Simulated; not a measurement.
# Relaxation around B on the Si site in Si

B on the Si site in Si, a crystal with space group Fd3̄m: charge state −1, in a supercell of 64 atoms. The atoms were relaxed with PBE.

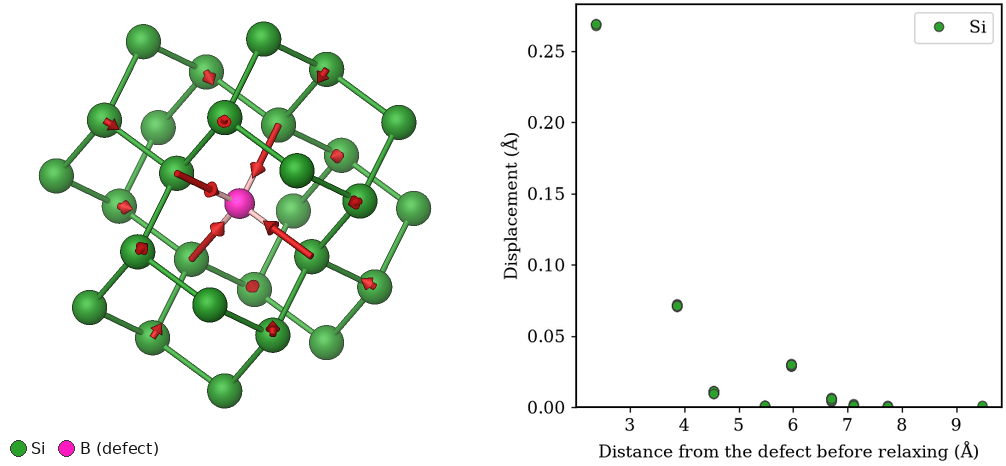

Left: the surroundings of the defect before relaxing, with arrows 6 times as long as the displacements. Right: how far each other atom moves.

The nearest neighbours of the B atom are four Si. Their distance from it shrinks from 2.37 to 2.10 Å on average. The largest displacement of another atom is 0.27 Å; beyond 5.5 Å, half the shortest distance between a defect and its periodic image, no atom moves by more than 0.04 Å.

The run (relaxation of atoms, PBE, Si63B, 64 atoms, charge -1, k-mesh 1×1×1, cutoff 420 eV) took 27 s on 4 threads of Arm Neoverse V1, shared host.
